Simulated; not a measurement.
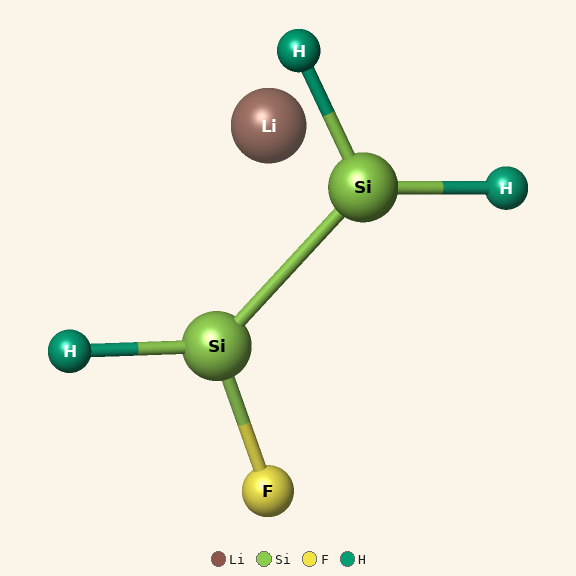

The species has charge +1 and is a spin singlet. The computed structure is the end point of a PBE0-D4/def2-TZVP optimisation. No frequency run is at hand to confirm it as a minimum. Level of theory: RKS PBE0-D4/def2-TZVPP.

Estimate the dispersion correction.

−18.4 kJ/mol.

What is the HOMO energy (Kohn–Sham orbital)?

−10.96 eV.

Give the HOMO–LUMO gap at this level.

4.42 eV.

Run time: the PBE0-D4/def2-TZVPP run behind this (7 atoms in its input) needed 2.8 s of wall time on 2 threads of Arm Neoverse V1. The host was shared with other jobs. The program was a development build.
